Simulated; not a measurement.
# ZrPbO₃: crystal structure

ZrPbO₃ (space group P4/mbm, No. 127); a = 5.774 Å and c = 4.186 Å. This is the relaxed structure, by PBEsol.

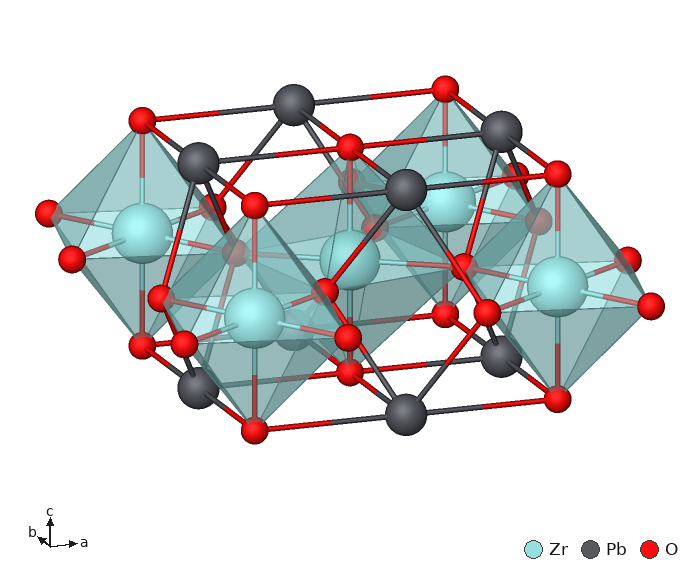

The Zr atoms sit inside the shaded polyhedra. Thin lines mark the conventional cell. Atoms beyond the cell are drawn where they complete the neighbours of those inside.

Around each Zr lie six O, at the corners of a regular octahedron, 2.09 Å away. Each Pb has eight O neighbours, four at 2.63 Å and four at 2.89 Å. The ZrO₆ octahedra share corners with one another. The bonds link all atoms into one three-dimensional net.

The conventional cell holds 2 formula units in 139.5 Å³, which makes a density of 8.24 g/cm³. The structure was constructed for the calculation and doesn't come from an experiment.

The run (cell relaxation, PBEsol, ZrPbO3, 10 atoms, k-mesh 8×6×6, cutoff 420 eV) took 23 s on 8 threads of Arm Neoverse V2, shared host.
